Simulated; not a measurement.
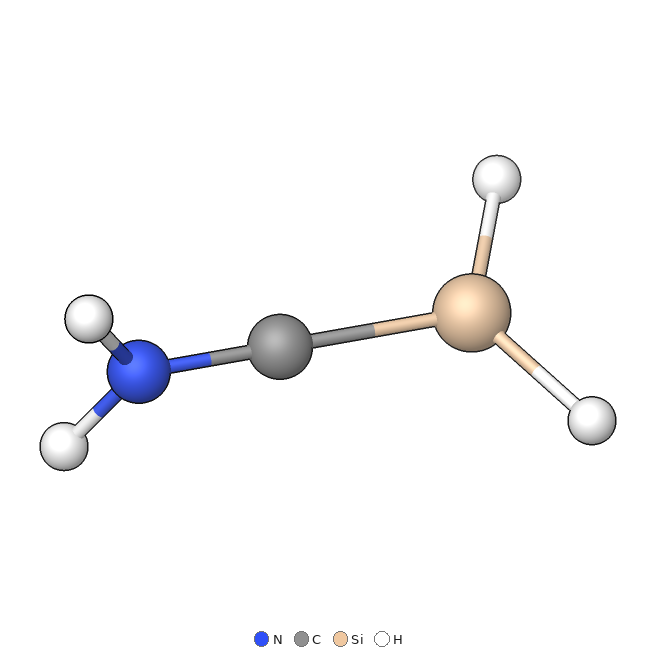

The species has charge +1 and is a spin singlet. The computed structure is the end point of a PBE-D4/def2-SVP optimisation. No frequency run is at hand to confirm it as a minimum. Level of theory: RKS PBE-D4/def2-SVP.

What does the calculation give?

The species is CH₄NSi⁺.
- dispersion correction: −8.6 kJ/mol

Timing: the run behind this (7 atoms in its input) took 7 s of wall time on 2 threads of Arm Neoverse V1. The host was shared, so the time is rough. The program was a development build.
